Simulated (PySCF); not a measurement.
# Single-point calculation of SiCl3 (charge +1)

- system: SiCl3, charge +1, SMILES Cl[Si+](Cl)Cl
- method: NEVPT2/STO-3G, RHF (PySCF 2.14.0)

The geometry comes from this level: PBE0-D4/def2-TZVP.

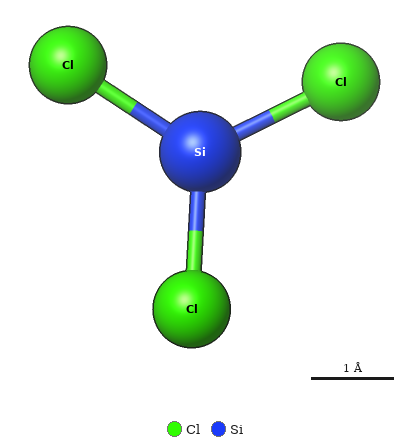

**Figure 1.** The structure as given in the input (ball-and-stick view, seen at a tilt). Bond lengths as drawn: Cl–Si 1.95 Å.

The input (run.py):
```python
import numpy
from pyscf import gto, scf, mp, mcscf, mrpt

mol = gto.M(
    atom='input.xyz',
    max_memory=1860,
    basis='sto-3g',
    verbose=4,
    charge=1,
)

calc0 = mol.RHF()
calc0.conv_tol = 1e-10
calc0.kernel()
if not calc0.converged:
    calc0 = calc0.newton().run(calc0.mo_coeff, calc0.mo_occ)

pt = mp.MP2(scf.addons.convert_to_uhf(calc0)).run()
noons, natorbs = mcscf.addons.make_natural_orbitals(pt)
print('natural occupations', numpy.round(noons[:40], 4))
cas = mcscf.CASSCF(calc0, 2, 2)
cas.fix_spin_(ss=0.0)
cas.natorb = True
cas.kernel(natorbs)
e_pt2 = mrpt.NEVPT(cas).kernel()
e_final = cas.e_tot + e_pt2
print('Final energy', e_final)
```

File input.xyz:
```
4

Cl    -1.556000    -0.622300     0.990900
Si     0.000000    -0.000100    -0.000100
Cl     1.772000    -0.669600     0.449500
Cl    -0.216000     1.292000    -1.440300
```

Hardware: 1 thread of Arm Neoverse V1, 24 GiB of memory available, shared host.

Command:
```bash
OMP_NUM_THREADS=1 python run.py
```

Output:
```
PySCF version 2.14.0

[INPUT] num. atoms = 4
[INPUT] num. electrons = 64
[INPUT] charge = 1
[INPUT] spin (= nelec alpha-beta = 2S) = 0
[INPUT] symmetry False subgroup None
[INPUT] Mole.unit = angstrom
[INPUT] Symbol           X                Y                Z      unit          X                Y                Z       unit  Magmom
[INPUT]  1 Cl    -1.556000000000  -0.622300000000   0.990900000000 AA   -2.940413849823  -1.175976567317   1.872529616832 Bohr   0.0
[INPUT]  2 Si     0.000000000000  -0.000100000000  -0.000100000000 AA    0.000000000000  -0.000188972612  -0.000188972612 Bohr   0.0
[INPUT]  3 Cl     1.772000000000  -0.669600000000   0.449500000000 AA    3.348594692729  -1.265360613009   0.849431892992 Bohr   0.0
[INPUT]  4 Cl    -0.216000000000   1.292000000000  -1.440300000000 AA   -0.408180842906   2.441526152938  -2.721772537211 Bohr   0.0

nuclear repulsion = 330.127151083418
number of shells = 20
number of NR pGTOs = 108
number of NR cGTOs = 36
basis = sto-3g
ecp = {}

******** <class 'pyscf.scf.hf.RHF'> ********
method = RHF
initial guess = minao
damping factor = 0
level_shift factor = 0
DIIS = <class 'pyscf.scf.diis.CDIIS'>
diis_start_cycle = 1
diis_space = 8
diis_damp = 0
SCF conv_tol = 1e-10
SCF conv_tol_grad = None
SCF max_cycles = 50
direct_scf = True
direct_scf_tol = 1e-13
Set gradient conv threshold to 1e-05
Initial guess from minao.
init E= -1649.12131964317
  HOMO = -0.520074773887282  LUMO = -0.00531898065711889  gap/eV = 14.00722
cycle= 1 E= -1649.04240226882  delta_E= 0.0789  |g|= 0.529  |ddm|= 2.71
  HOMO = -0.676049310404589  LUMO = -0.26960955621557  gap/eV = 11.05979
cycle= 2 E= -1649.17132167978  delta_E= -0.129  |g|= 0.178  |ddm|= 1.55
  HOMO = -0.688935509081421  LUMO = -0.167492817294346  gap/eV = 14.18918
cycle= 3 E= -1649.18445091231  delta_E= -0.0131  |g|= 0.0154  |ddm|= 0.348
  HOMO = -0.689673636803626  LUMO = -0.161963097118431  gap/eV = 14.35974
cycle= 4 E= -1649.18467538222  delta_E= -0.000224  |g|= 0.0027  |ddm|= 0.0614
  HOMO = -0.689582610359467  LUMO = -0.162949115335922  gap/eV = 14.33043
cycle= 5 E= -1649.1846842597  delta_E= -8.88e-06  |g|= 0.000766  |ddm|= 0.0108
  HOMO = -0.689554647790319  LUMO = -0.162830853272894  gap/eV = 14.33288
cycle= 6 E= -1649.18468490647  delta_E= -6.47e-07  |g|= 9.29e-05  |ddm|= 0.00325
  HOMO = -0.689541506473827  LUMO = -0.162852797623589  gap/eV = 14.33193
cycle= 7 E= -1649.18468491679  delta_E= -1.03e-08  |g|= 7.33e-06  |ddm|= 0.000421
  HOMO = -0.689540018648274  LUMO = -0.162851598743911  gap/eV = 14.33192
cycle= 8 E= -1649.18468491682  delta_E= -2.75e-11  |g|= 4.58e-07  |ddm|= 2.23e-05
  HOMO = -0.689539996615185  LUMO = -0.162851713381277  gap/eV = 14.33192
Extra cycle  E= -1649.18468491683  delta_E= -4.55e-12  |g|= 1.43e-07  |ddm|= 1.33e-06
converged SCF energy = -1649.18468491683

******** <class 'pyscf.mp.ump2.UMP2'> ********
nocc = (np.int64(32), np.int64(32)), nmo = (36, 36)
E(UMP2) = -1649.2510708336  E_corr = -0.0663859167757578
E(SCS-UMP2) = -1649.25139411254  E_corr = -0.0667091957107367
E_corr(same-spin) = -0.014946812792507
E_corr(oppo-spin) = -0.0514391039832509
natural occupations [2.     2.     2.     2.     2.     2.     2.     2.     2.     2.
 2.     2.     2.     2.     2.     2.     1.9999 1.9998 1.9998 1.9998
 1.9993 1.9993 1.9993 1.998  1.9969 1.9969 1.9938 1.9938 1.9885 1.9863
 1.9834 1.9834 0.0265 0.0253 0.015  0.015 ]

******** <class 'pyscf.mcscf.mc1step.CASSCF'> ********
CAS (1e+1e, 2o), ncore = 31, nvir = 3
max_cycle_macro = 50
max_cycle_micro = 4
conv_tol = 1e-07
conv_tol_grad = None
orbital rotation max_stepsize = 0.02
orbital rotation threshold for CI restart = 0.01
augmented hessian ah_max_cycle = 30
augmented hessian ah_conv_tol = 1e-12
augmented hessian ah_linear dependence = 1e-14
augmented hessian ah_level shift = 1e-08
augmented hessian ah_start_tol = 2.5
augmented hessian ah_start_cycle = 3
augmented hessian ah_grad_trust_region = 3
kf_trust_region = 3
kf_interval = 4
ci_response_space = 4
ci_grad_trust_region = 3
with_dep4 0
natorb = True
canonicalization = True
sorting_mo_energy = False
ao2mo_level = 2
internal_rotation = False
******** <class 'pyscf.fci.addons.SpinPenaltyFCISolver'> ********
max. cycles = 50
conv_tol = 1e-08
davidson only = True
linear dependence = 1e-12
level shift = 0.001
max iter space = 12
nroots = 1
pspace_size = 400
spin = None
CASCI E = -1649.18739444987  S^2 = 0.0000000
Set conv_tol_grad to 0.000316228
macro iter   1 ( 21 JK    4 micro), CASSCF E = -1649.18883954892  dE = -1.44509905e-03  S^2 = 0.0000000
               |grad[o]|=0.00827  |grad[c]|=0.00965  |ddm|=0.0042  |maxRot[o]|=0.236
macro iter   2 ( 21 JK    4 micro), CASSCF E = -1649.18953189290  dE = -6.92343972e-04  S^2 = 0.0000000
               |grad[o]|=0.00655  |grad[c]|=0.012  |ddm|=0.00907  |maxRot[o]|=0.165
macro iter   3 ( 21 JK    4 micro), CASSCF E = -1649.19074355826  dE = -1.21166537e-03  S^2 = 0.0000000
               |grad[o]|=0.00266  |grad[c]|=0.00344  |ddm|=0.0012  |maxRot[o]|=0.165
macro iter   4 ( 21 JK    4 micro), CASSCF E = -1649.19271166287  dE = -1.96810461e-03  S^2 = 0.0000000
               |grad[o]|=0.00454  |grad[c]|=0.00593  |ddm|=0.00548  |maxRot[o]|=0.187
macro iter   5 ( 17 JK    4 micro), CASSCF E = -1649.19411099660  dE = -1.39933373e-03  S^2 = 0.0000000
               |grad[o]|=0.00539  |grad[c]|=0.0276  |ddm|=0.0191  |maxRot[o]|=0.191
macro iter   6 ( 19 JK    4 micro), CASSCF E = -1649.19418372366  dE = -7.27270615e-05  S^2 = 0.0000000
               |grad[o]|=0.00362  |grad[c]|=0.00562  |ddm|=0.00516  |maxRot[o]|=0.0395
macro iter   7 ( 17 JK    4 micro), CASSCF E = -1649.19419345483  dE = -9.73116926e-06  S^2 = 0.0000000
               |grad[o]|=0.00198  |grad[c]|=0.00294  |ddm|=0.00145  |maxRot[o]|=0.0193
macro iter   8 ( 17 JK    4 micro), CASSCF E = -1649.19419772490  dE = -4.27006512e-06  S^2 = 0.0000000
               |grad[o]|=0.0019  |grad[c]|=0.00261  |ddm|=0.000763  |maxRot[o]|=0.0184
macro iter   9 ( 17 JK    4 micro), CASSCF E = -1649.19419285612  dE =  4.86877502e-06  S^2 = 0.0000000
               |grad[o]|=0.00196  |grad[c]|=0.00267  |ddm|=0.00084  |maxRot[o]|=0.0245
macro iter  10 ( 21 JK    4 micro), CASSCF E = -1649.19434210822  dE = -1.49252099e-04  S^2 = 0.0000000
               |grad[o]|=0.00191  |grad[c]|=0.000896  |ddm|=4.61e-05  |maxRot[o]|=0.048
macro iter  11 (  8 JK    2 micro), CASSCF E = -1649.19436559611  dE = -2.34878914e-05  S^2 = 0.0000000
               |grad[o]|=0.000763  |grad[c]|=0.000415  |ddm|=0.000356  |maxRot[o]|=0.0207
macro iter  12 (  8 JK    2 micro), CASSCF E = -1649.19436787835  dE = -2.28223939e-06  S^2 = 0.0000000
               |grad[o]|=0.000228  |grad[c]|=4.65e-05  |ddm|=5.84e-05  |maxRot[o]|=0.00722
macro iter  13 (  3 JK    1 micro), CASSCF E = -1649.19436792221  dE = -4.38576535e-08  S^2 = 0.0000000
               |grad[o]|=3.37e-05  |grad[c]|=6.84e-06  |ddm|=7.35e-06  |maxRot[o]|=0.00103
1-step CASSCF converged in  13 macro (211 JK  45 micro) steps
CASSCF canonicalization
Natural occ [1.98183042 0.01816958]
Natural orbital (expansion on meta-Lowdin AOs) in CAS space
               #1        #2
0 Cl 1s          0.00006   0.00009
0 Cl 2s         -0.00086  -0.00180
0 Cl 3s          0.02020   0.02080
0 Cl 2px        -0.00082  -0.00134
0 Cl 2py        -0.00156  -0.00231
0 Cl 2pz         0.00194   0.00288
0 Cl 3px         0.04919   0.08834
0 Cl 3py         0.07032   0.10937
0 Cl 3pz        -0.08929  -0.14113
1 Si 1s         -0.00025  -0.00099
1 Si 2s          0.00211   0.00361
1 Si 3s         -0.35532  -0.50319
1 Si 2px        -0.00215  -0.00170
1 Si 2py         0.01280   0.01018
1 Si 2pz        -0.01427  -0.01135
1 Si 3px         0.04881   0.05758
1 Si 3py        -0.29177  -0.34417
1 Si 3pz         0.32538   0.38395
2 Cl 1s          0.00006   0.00009
2 Cl 2s         -0.00085  -0.00180
2 Cl 3s          0.02020   0.02079
2 Cl 2px         0.00135   0.00212
2 Cl 2py        -0.00159  -0.00236
2 Cl 2pz         0.00158   0.00232
2 Cl 3px        -0.07300  -0.12545
2 Cl 3py         0.07205   0.11241
2 Cl 3pz        -0.06940  -0.10635
3 Cl 1s          0.00016   0.00046
3 Cl 2s          0.00095  -0.00848
3 Cl 3s          0.12232   0.18327
3 Cl 2px         0.00098  -0.00150
3 Cl 2py        -0.00589   0.00899
3 Cl 2pz         0.00656  -0.01002
3 Cl 3px        -0.08825   0.06686
3 Cl 3py         0.52836  -0.40006
3 Cl 3pz        -0.58863   0.44579
<CAS-nat-orb|mo-hf>  32     24      -0.46305126
<CAS-nat-orb|mo-hf>  32     25      -0.55867237
<CAS-nat-orb|mo-hf>  32     28      -0.43079031
<CAS-nat-orb|mo-hf>  33     34      -0.75884431
<CAS-nat-orb|mo-hf>  33     36       0.54478067
CASSCF energy = -1649.19436792221
CASCI E = -1649.19436792221  E(CI) = -2.15102593336610  S^2 = 0.0000000

******** <class 'pyscf.mrpt.nevpt2.NEVPT'> ********
NEVPT2 (1e+1e, 2o), ncore = 31, nvir = 3
root = 0
Natural occ [1.98183042 0.01816958]
Natural orbital (expansion on meta-Lowdin AOs) in CAS space
               #1        #2
0 Cl 1s          0.00006   0.00009
0 Cl 2s         -0.00086  -0.00180
0 Cl 3s          0.02020   0.02080
0 Cl 2px        -0.00082  -0.00134
0 Cl 2py        -0.00156  -0.00231
0 Cl 2pz         0.00194   0.00288
0 Cl 3px         0.04919   0.08834
0 Cl 3py         0.07032   0.10937
0 Cl 3pz        -0.08929  -0.14113
1 Si 1s         -0.00025  -0.00099
1 Si 2s          0.00211   0.00361
1 Si 3s         -0.35532  -0.50319
1 Si 2px        -0.00215  -0.00170
1 Si 2py         0.01280   0.01018
1 Si 2pz        -0.01427  -0.01135
1 Si 3px         0.04881   0.05758
1 Si 3py        -0.29177  -0.34417
1 Si 3pz         0.32538   0.38395
2 Cl 1s          0.00006   0.00009
2 Cl 2s         -0.00085  -0.00180
2 Cl 3s          0.02020   0.02079
2 Cl 2px         0.00135   0.00212
2 Cl 2py        -0.00159  -0.00236
2 Cl 2pz         0.00158   0.00232
2 Cl 3px        -0.07300  -0.12545
2 Cl 3py         0.07205   0.11241
2 Cl 3pz        -0.06940  -0.10635
3 Cl 1s          0.00016   0.00046
3 Cl 2s          0.00095  -0.00848
3 Cl 3s          0.12232   0.18327
3 Cl 2px         0.00098  -0.00150
3 Cl 2py        -0.00589   0.00899
3 Cl 2pz         0.00656  -0.01002
3 Cl 3px        -0.08825   0.06686
3 Cl 3py         0.52836  -0.40006
3 Cl 3pz        -0.58863   0.44579
<CAS-nat-orb|mo-hf>  32     24      -0.46305126
<CAS-nat-orb|mo-hf>  32     25      -0.55867237
<CAS-nat-orb|mo-hf>  32     28      -0.43079031
<CAS-nat-orb|mo-hf>  33     34      -0.75884431
<CAS-nat-orb|mo-hf>  33     36       0.54478067
Sr    (-1)',   E = -0.00000000000116
Si    (+1)',   E = -0.00000000004577
Sijrs (0)  ,   E = -0.03634285510114
Sijr  (+1) ,   E = -0.00785888358837
Srsi  (-1) ,   E = -0.00188745960784
Srs   (-2) ,   E = -0.00029104208568
Sij   (+2) ,   E = -0.00136587092040
Sir   (0)' ,   E = -0.01010468703015
Nevpt2 Energy = -0.057850798380518
Final energy -1649.25221872059
```

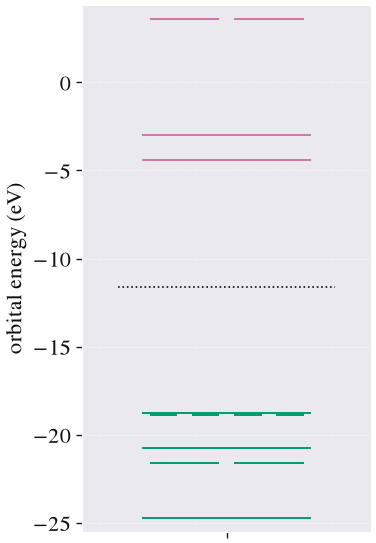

**Figure 2.** Orbital energies near the frontier (SCF reference); the dotted line parts filled from empty levels, and levels within 0.02 eV of each other stand side by side. Highest filled −18.76 eV, lowest empty −4.43 eV, 14.33 eV apart.

Results in brief:

| quantity | value |
| --- | --- |
| outcome | converged |
| total energy | −1649.252219 hartree |
| SCF energy | −1649.184685 hartree |
| correlation energy | −0.067534 hartree |
| basis functions | 36 |
| HOMO of the SCF reference | −18.76 eV |
| LUMO of the SCF reference | −4.43 eV |
| wall time | 2.3 s |
| peak memory | 0.12 GiB |
